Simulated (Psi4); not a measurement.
# SnGeH6 (SMILES [GeH3][SnH3]): HF/3-21G

Aim: the energy change on altering one bond length of SnGeH6 at HF/3-21G, from 2 runs. 

The calculation is run with Psi4 1.11.

3 further runs of the same task are left out: 3 set aside as unsound or not needed. Runs told in other sessions of the task aren't counted.

**1. Starting point**

The species is SnGeH6 (8 atoms), meant as a singlet with charge 0. As SMILES, `[GeH3][SnH3]`. The coordinates come from a PBE0-D4/def2-TZVP relaxation.

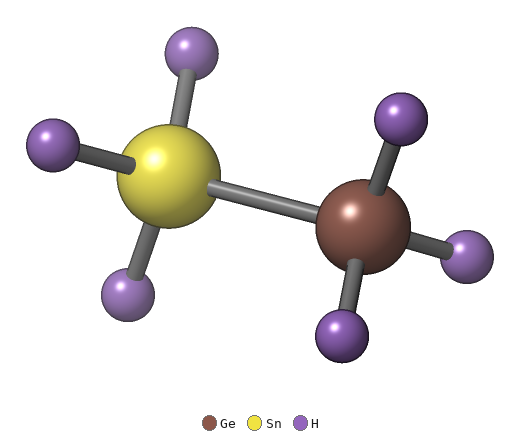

The structure, seen from a chosen angle (germanium brown, tin yellow, hydrogen purple).

**2. The energy at HF/3-21G**

job.json reads:

```json
{
 "schema_name": "qcschema_input",
 "schema_version": 1,
 "molecule": {
  "schema_name": "qcschema_molecule",
  "schema_version": 2,
  "symbols": ["Ge", "Sn", "H", "H", "H", "H", "H", "H"],
  "geometry": [-1.42504247, 0.54008373, -1.96777181, 1.42012918, -0.54858749, 1.87517523, -3.45971059, 2.47043896, -1.20847986, -2.74652795, -1.84928599, -2.96120084, 0.16535104, 1.67524221, -4.11828014, -0.35451262, -1.76273653, 4.28060762, 3.64906115, -2.72914247, 1.04653033, 2.92510707, 2.09589524, 2.94816173],
  "molecular_charge": 0,
  "molecular_multiplicity": 1,
  "fix_symmetry": "c1",
  "fix_com": true,
  "fix_orientation": true
 },
 "driver": "energy",
 "model": {
  "method": "hf",
  "basis": "3-21G"
 },
 "keywords": {
  "reference": "rhf",
  "puream": true,
  "e_convergence": 1e-09,
  "d_convergence": 1e-08,
  "scf_type": "pk"
 }
}
```

Command:

```console
$ psi4 --qcschema job.json -n 1 --memory 2200MB
```

stdout:

```text
[...]
  Running in c1 symmetry.
[...]
  Nuclear repulsion =  445.383789965433380
[...]
  Multiplicity = 1
[...]
  Nalpha       = 44
  Nbeta        = 44
[...]
    Number of basis functions: 65
[...]
   @RHF iter   1: -8064.37816047073466   -6.79450e+00   1.47080e-02 DIIS/ADIIS
[...]
   @RHF iter   9: -8065.04470047870473   -3.63798e-12   3.26942e-09 DIIS
[...]
    Orbital Energies [Eh]
    ---------------------
    Doubly Occupied:
       1A   -1034.864187     2A   -402.674810     3A   -156.210788
       4A   -145.355920     5A   -145.355783     6A   -145.355783
       7A    -51.904360     8A    -45.915497     9A    -45.915313
      10A    -45.915313    11A    -31.522742    12A    -26.897795
      13A    -26.897424    14A    -26.897424    15A    -19.063403
      16A    -19.063323    17A    -19.063322    18A    -19.063055
      19A    -19.063055    20A     -7.135262    21A     -5.539293
      22A     -5.089406    23A     -5.089235    24A     -5.089235
      25A     -3.923199    26A     -3.922450    27A     -3.922449
      28A     -1.537369    29A     -1.537368    30A     -1.536625
      31A     -1.535728    32A     -1.535728    33A     -1.409825
      34A     -1.409824    35A     -1.408461    36A     -1.405141
[...]
  @RHF Final Energy: -8065.04470047870473
   => Energetics <=
    Nuclear Repulsion Energy =            445.3837899654333796
    One-Electron Energy =              -12050.8051950086119177
    Two-Electron Energy =                3540.3767045644735845
    Total Energy =                      -8065.0447004787047263
[...]
 Multipole Moments:
 ------------------------------------------------------------------------------------
     Multipole            Electronic (a.u.)      Nuclear  (a.u.)        Total (a.u.)
 ------------------------------------------------------------------------------------
 L = 1.  Multiply by 2.5417464519 to convert [e a0] to [Debye]
 Dipole X            :        -25.5751879           25.5838681            0.0086802
 Dipole Y            :         10.2429921          -10.2462837           -0.0032916
 Dipole Z            :        -30.7664543           30.7774024            0.0109481
 Magnitude           :                                                    0.0143541
[...]
```

The result, in JSON:

```text
{
 "driver": "energy",
 "model": {
  "method": "hf",
  "basis": "3-21G"
 },
 "success": true,
 "return_result": -8065.044700478705,
 "properties": {
  "calcinfo_nbasis": 65,
  "calcinfo_nmo": 65,
  "calcinfo_nalpha": 44,
  "calcinfo_nbeta": 44,
  "calcinfo_natom": 8,
  "nuclear_repulsion_energy": 445.3837899654334,
  "return_energy": -8065.044700478705,
  "scf_one_electron_energy": -12050.805195008612,
  "scf_two_electron_energy": 3540.3767045644736,
  "scf_dipole_moment": [0.008680170544153043, -0.003291587060479273, 0.01094808130352476],
  "scf_total_energy": -8065.044700478705,
  "scf_iterations": 9
 }
}
```

Wall time 1.6 s (1 thread of Intel Xeon 6975P-C (Granite Rapids), shared host); peak memory 0.22 GiB.

**3. The distorted shape**

calc.py reads:

```python
import psi4

psi4.set_memory('2200 MB')
psi4.set_num_threads(1)
psi4.set_output_file('run.log', False)

molecule = psi4.geometry("""
Ge    -1.006600     0.105576    -0.699873
Sn     0.499000    -0.470524     1.333727
H     -2.083300     1.127076    -0.298073
H     -1.705900    -1.158824    -1.225573
H      0.087500     0.886500    -2.179300
H     -0.440100    -1.113024     2.606627
H      1.678500    -1.624424     0.895227
H      1.295400     0.928876     1.901527
symmetry c1
no_reorient
no_com
""")

psi4.set_options({
    'basis': '3-21G',
    'puream': True,
    'e_convergence': 1e-09,
    'd_convergence': 1e-08,
    'scf_type': 'pk',
})

e, wfn = psi4.energy('hf', return_wfn=True)
psi4.oeprop(wfn, 'MAYER_INDICES', 'DIPOLE', 'LOWDIN_CHARGES', title='HF')
print(f'total energy {e:.8f} hartree = {e * 27.211386:.5f} eV')
```

Command:

```console
$ python calc.py
```

run.log:

```text
[...]
  Running in c1 symmetry.
[...]
  Nuclear repulsion =  442.071263537933532
[...]
  Multiplicity = 1
[...]
  Nalpha       = 44
  Nbeta        = 44
[...]
    Number of basis functions: 65
[...]
   @RHF iter   1: -8064.25665975029733   -6.91662e+00   1.51088e-02 ADIIS/DIIS
[...]
   @RHF iter   9: -8065.00745747513156   -2.09184e-11   8.83046e-09 DIIS
[...]
    Orbital Energies [Eh]
    ---------------------
    Doubly Occupied:
       1A   -1034.869981     2A   -402.694374     3A   -156.216586
       4A   -145.361729     5A   -145.361570     6A   -145.361569
       7A    -51.922139     8A    -45.933513     9A    -45.933268
      10A    -45.933142    11A    -31.528577    12A    -26.903696
      13A    -26.903221    14A    -26.903219    15A    -19.069294
      16A    -19.069167    17A    -19.069163    18A    -19.068837
      19A    -19.068832    20A     -7.151402    21A     -5.545175
      22A     -5.105485    23A     -5.105315    24A     -5.104988
      25A     -3.929291    26A     -3.928225    27A     -3.928220
      28A     -1.553155    29A     -1.553059    30A     -1.552503
      31A     -1.551921    32A     -1.551495    33A     -1.415678
      34A     -1.415572    35A     -1.414620    36A     -1.411043
[...]
  @RHF Final Energy: -8065.00745747513156
   => Energetics <=
    Nuclear Repulsion Energy =            442.0712635379335325
    One-Electron Energy =              -12043.4618476323394134
    Two-Electron Energy =                3536.3831266192737530
    Total Energy =                      -8065.0074574751324690
[...]
 Multipole Moments:
 ------------------------------------------------------------------------------------
     Multipole            Electronic (a.u.)      Nuclear  (a.u.)        Total (a.u.)
 ------------------------------------------------------------------------------------
 L = 1.  Multiply by 2.5417464519 to convert [e a0] to [Debye]
 Dipole X            :         15.8109748          -15.9286905           -0.1177157
 Dipole Y            :         39.7304724          -39.8762221           -0.1457497
 Dipole Z            :        -86.5992547           86.9101089            0.3108542
 Magnitude           :                                                    0.3629467
[...]
```

Standard output:

```text
total energy -8065.00745748 hartree = -219460.03102 eV
```

It took 1.6 s on 1 thread of Intel Xeon 6975P-C (Granite Rapids), shared host; peak memory 0.22 GiB.

**4. Results**

Level: HF/3-21G.

| quantity | value |
| --- | --- |
| first shape: total energy | -8065.04470 Eh |
| first shape: dipole moment | 0.04 D |
| first shape: HOMO energy | -10.25 eV |
| first shape: LUMO energy | 3.18 eV |
| first shape: HOMO–LUMO gap | 13.42 eV |
| distorted shape: total energy | -8065.00746 Eh |
| distorted shape: dipole moment | 0.92 D |
| distorted shape: HOMO energy | -10.20 eV |
| distorted shape: LUMO energy | 2.47 eV |
| distorted shape: HOMO–LUMO gap | 12.67 eV |
| energy change with the Ge1–H5 bond stretched from 1.538 to 1.999 Å | 1.013 eV |

With the Ge1–H5 bond stretched from 1.538 to 1.999 Å the energy rises by 1.01 eV (98 kJ/mol). The first shape isn't relaxed at this level, so the change isn't measured from a minimum. Relativity is left out (first shape) although the molecule holds a heavy atom. With no_com the log's rotational constants are taken about the origin, not the centre of mass, so they aren't the molecule's. Relativity is left out (distorted shape) although the molecule holds a heavy atom.
